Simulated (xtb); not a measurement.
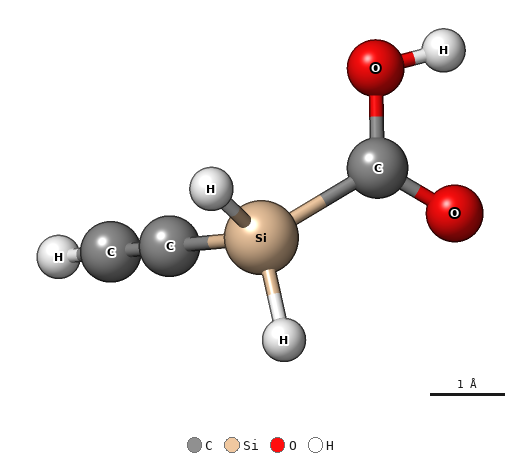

The structure as given in the input (ball-and-stick view, seen at a tilt). Bond lengths as drawn: C–C 1.20 Å, C–H 1.07 Å, C–O 1.22 to 1.36 Å, C–Si 1.88 to 1.89 Å, H–O 0.98 Å and H–Si 1.49 Å.

## Molecular dynamics of C₃H₄O₂Si

- system: C₃H₄O₂Si
- method: GFN-FF (xtb 6.7.1)

The run did not end well. The dynamics carries a metadynamics bias. The geometry comes from this level: RDKit embedding + MMFF94.

Input file
```python
import subprocess
from rdkit import Chem
from rdkit.Chem import AllChem

mol = Chem.AddHs(Chem.MolFromSmiles("C#C[SiH2]C(=O)O"))
AllChem.EmbedMolecule(mol, randomSeed=771)
AllChem.MMFFOptimizeMolecule(mol)
Chem.MolToXYZFile(mol, "mol.xyz")
run = subprocess.run(["xtb", "mol.xyz", "--metadyn", "100", "-I", "detailed.inp", "--gfnff", "-P", "1"], capture_output=True, text=True)
print(run.stdout)
```

File detailed.inp
```
$md
   temp=400
   time=0.5
   step=4
   dump=20
   hmass=4
   shake=1
$metadyn
   kpush=0.1
   alp=0.3
$wall
   potential=logfermi
   sphere: 8.9, all
$end
```

File mol.xyz
```
10

C      0.203688    2.723328   -0.629341
C     -0.234497    1.623696   -0.425075
Si    -0.928491   -0.098767   -0.104727
C      0.405147   -1.440472   -0.085937
O      0.493543   -2.216757   -1.027154
O      1.256665   -1.546290    0.964666
H      0.591778    3.699697   -0.811011
H     -1.656399   -0.068723    1.197055
H     -1.975181   -0.377732   -1.129760
H      1.843746   -2.297981    0.733681
```

Machine: 1 thread of Arm Neoverse V1, 24 GiB of memory available, shared host.

Launched with:
```bash
python calc.py
```

Log
```
* xtb version 6.7.1
   ID    Z sym.   atoms
    1    6 C      1, 2, 4
    2   14 Si     3
    3    8 O      5, 6
    4    1 H      7-10
spherical wallpotential with radius    4.7096776 Å

           -------------------------------------------------
          |                Calculation Setup                |
           -------------------------------------------------

          program call               : xtb mol.xyz --metadyn 100 -I detailed.inp --gfnff -P 1
          coordinate file            : mol.xyz
          omp threads                :                     1

          ==================== Thresholds ====================
          CN  :   150.00000
          rep :   500.00000
          disp:  2500.00000
          HB1 :   250.00000
          HB2 :   450.00000

          Pauling EN used:
          Z : 1  EN :  2.20
          Z : 6  EN :  2.55
          Z : 8  EN :  3.44
          Z :14  EN :  1.90
          electric field strengths (au): 0.000

           -------------------------------------------------
          |           Force Field Initialization            |
           -------------------------------------------------

          distances ...
          ----------------------------------------
          generating topology and atomic info file ...
          pair mat ...
          computing topology distances matrix with Floyd-Warshall algo ...
          making topology EEQ charges ...
          #fragments for EEQ constrain: 1
          ----------------------------------------
          generating topology and atomic info file ...
          pair mat ...
          computing topology distances matrix with Floyd-Warshall algo ...
          making topology EEQ charges ...
          #fragments for EEQ constrain: 1
          rings ...
          # BATM   40
          # H in HB   4

  atom   neighbors  erfCN metchar sp-hybrid imet pi  qest     coordinates
    1  C       2    1.92   0.00         1    0    1  -0.020    0.384915    5.146344   -1.189282
    2  C       2    1.91   0.00         1    0    1  -0.009   -0.443135    3.068341   -0.803275
    3  Si      4    3.45   0.05         3    0    0   0.139   -1.754594   -0.186643   -0.197905
    4  C       3    2.78   0.00         2    0    1   0.216    0.765617   -2.722098   -0.162397
    5  O       1    0.99   0.00         2    0    1  -0.363    0.932661   -4.189064   -1.941040
    6  O       2    1.92   0.00         3    0    1  -0.408    2.374753   -2.922065    1.822955
    7  H       1    0.98   0.00         0    0    0   0.086    1.118298    6.991414   -1.532589
    8  H       1    0.95   0.01         0    0    0   0.048   -3.130140   -0.129868    2.262106
    9  H       1    0.95   0.01         0    0    0   0.048   -3.732551   -0.713810   -2.134937
   10  H       1    0.97   0.01         0    0    0   0.264    3.484175   -4.342555    1.386456

          #atoms :   10
          #bonds :   9
          #angl  :   12
          #tors  :   9
          #nmol  :   1
          #optfrag :   1
           -------------------------------------------------
          |                   G F N - F F                   |
          |          A general generic force-field          |
          |                  Version 1.0.3                  |
           -------------------------------------------------
          Number of HB bonds (bound hydrogen)     27
          Number of HB bonds (unbound hydrogen)   13
          Number of XB bonds                      0

 E+G (total)                   0 d,  0 h,  0 min,  0.000 sec
 distance/D3 list               ...        0 min,  0.000 sec (  0.676%)
 non bonded repulsion           ...        0 min,  0.000 sec (  5.807%)
 dCN                            ...        0 min,  0.000 sec (  7.115%)
 EEQ energy and q               ...        0 min,  0.000 sec ( 11.371%)
 D3                             ...        0 min,  0.000 sec (  8.314%)
 EEQ gradient                   ...        0 min,  0.000 sec (  2.305%)
 bonds                          ...        0 min,  0.000 sec (  6.360%)
 bend and torsion               ...        0 min,  0.000 sec ( 16.257%)
 bonded ATM                     ...        0 min,  0.000 sec (  2.633%)
 HB/XB (incl list setup)        ...        0 min,  0.000 sec ( 32.965%)

         :::::::::::::::::::::::::::::::::::::::::::::::::::::
         ::                     SUMMARY                     ::
         :::::::::::::::::::::::::::::::::::::::::::::::::::::
         :: total energy              -1.751080445609 Eh    ::
         :: gradient norm              0.074398633996 Eh/a0 ::
         ::.................................................::
         :: bond energy               -1.725243927131 Eh    ::
         :: angle energy               0.010962046543 Eh    ::
         :: torsion energy             0.000161553767 Eh    ::
         :: repulsion energy           0.100903354722 Eh    ::
         :: electrostat energy        -0.133266857413 Eh    ::
         :: dispersion energy         -0.004480548501 Eh    ::
         :: HB energy                 -0.000000000565 Eh    ::
         :: XB energy                  0.000000000000 Eh    ::
         :: bonded atm energy         -0.000116113090 Eh    ::
         :: external energy            0.000000000000 Eh    ::
         :: add. restraining           0.000000046059 Eh    ::
         :: total charge              -0.000000000000 e     ::
         :::::::::::::::::::::::::::::::::::::::::::::::::::::

           -------------------------------------------------
          |                Property Printout                |
           -------------------------------------------------

molecular dipole:
                 x           y           z       tot (Debye)
 q only:       -0.614       1.318       0.314       3.781

           -------------------------------------------------
          | TOTAL ENERGY               -1.751080445609 Eh   |
          | GRADIENT NORM               0.074398633996 Eh/α |
           -------------------------------------------------
           -------------------------------------------------
          |                  Meta Dynamics                  |
           -------------------------------------------------
 trajectories on xtb.trj or xtb.trj.<n>

 MD time /ps        :    0.50
 dt /fs             :    4.00
 SCC accuracy       :    2.00
 temperature /K     :  400.00
 max steps          :   125
 block length (av.) :  1250
 dumpstep(trj) /fs  :   20.00     5
 dumpstep(coords)/fs: 1000.00   250
 H atoms mass (amu) :     4
 # deg. of freedom  :    30
 SHAKE on. # bonds  :           0  all: F
 Berendsen THERMOSTAT on
 --- metadynamics parameter ---
 kpush  :    0.100
 alpha  :    0.300
 update :     100
         time (ps)    <Epot>      Ekin   <T>   T     Etot
      0    0.00      0.00000   0.0418    0.    0.    -1.70778
   3.4011484707908499        12945.306771181284
 MD is unstable, emergency exit
 but still taking it as converged!
 average properties
 Epot               :  -1.5472091016687286
 Epot (accurate SCC):  -1.6090808978830313
 Ekin               :   7.6611336343854086E-002
 Etot               :  -1.4705977653248745
 T                  :   1612.7979624426935
 normal exit of md()
########################################################################
[WARNING] Runtime exception occurred
-1- gfnff_setup: Could not read topology file.
########################################################################

------------------------------------------------------------------------
------------------------------------------------------------------------
 total:
 *  cpu-time:     0 d,  0 h,  0 min,  0.006 sec
 * ratio c/w:     1.000 speedup
 SCF:
 *  cpu-time:     0 d,  0 h,  0 min,  0.001 sec
 * ratio c/w:     0.998 speedup
 MD:
 *  cpu-time:     0 d,  0 h,  0 min,  0.002 sec
 * ratio c/w:     1.001 speedup
```

Trajectory as extended XYZ (Å, eV, eV/Å), 3 frames, from step=0 to step=2
```
10
Properties=species:S:1:pos:R:3 step=0 time_fs=0.0 energy=-47.60851
C     0.2037    2.7233   -0.6293
C    -0.2345    1.6237   -0.4251
Si   -0.9285   -0.0988   -0.1047
C     0.4052   -1.4405   -0.0859
O     0.4935   -2.2168   -1.0272
O     1.2567   -1.5463    0.9647
H     0.5918    3.6997   -0.8110
H    -1.6564   -0.0687    1.1970
H    -1.9752   -0.3777   -1.1298
H     1.8438   -2.2980    0.7337
10
Properties=species:S:1:pos:R:3 step=1 time_fs=20.0 energy=-46.58565
C     0.1473    2.6420   -0.5767
C    -0.2716    1.6266   -0.4359
Si   -0.8619   -0.0328   -0.0371
C     0.3949   -1.3776   -0.0889
O     0.3777   -2.0862   -1.0568
O     1.2071   -1.5334    0.9119
H     0.4549    3.5027   -1.1075
H    -1.9357   -0.4517    1.0063
H    -1.4440   -0.6796   -1.1949
H     1.6570   -2.4592    0.7667
10
Properties=species:S:1:pos:R:3 step=2 time_fs=40.0 energy=-43.78532
C     0.1153    2.5970   -0.6816
C    -0.2688    1.6903   -0.3624
Si   -0.8614   -0.0482    0.0652
C     0.4190   -1.4210   -0.1021
O     0.2544   -1.9952   -1.1483
O     1.2457   -1.5799    0.9768
H     0.5369    3.6823   -1.3227
H    -1.9876   -0.7065    0.6856
H    -1.1508   -0.6455   -1.2656
H     1.6848   -2.4135    0.8947
```

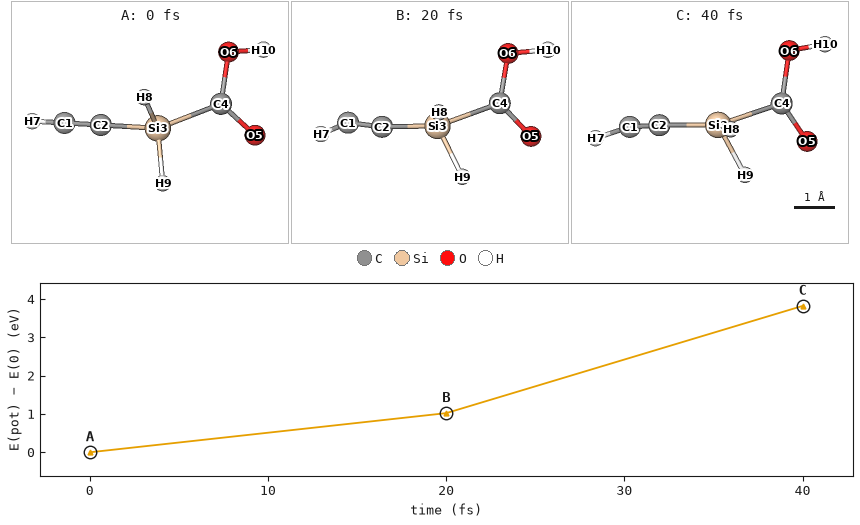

Frames of the molecular dynamics (ball-and-stick, seen at a tilt) above the curves, on which the letters mark them. The trajectory kept here has 3 frames over 40 fs. The potential energy ends 3.823 eV above its first value. After an unweighted best fit of the last frame on the first, the root-mean-square displacement is 0.40 Å, and H9 has moved furthest (0.70 Å).

What the run reported

```json
{"quantity": "outcome", "value": "not converged"}
{"quantity": "trajectory", "value": "3 frames kept, 40 fs"}
{"quantity": "potential energy (a single point apart from the frames shown)", "value": "−1.751080 hartree"}
{"quantity": "dispersion energy (a single point apart from the frames shown)", "value": "−0.004481 hartree"}
{"quantity": "peak memory", "value": "0.079 GiB"}
```

Diagnosis

The run did not converge. Its last values aren't those of a finished run.
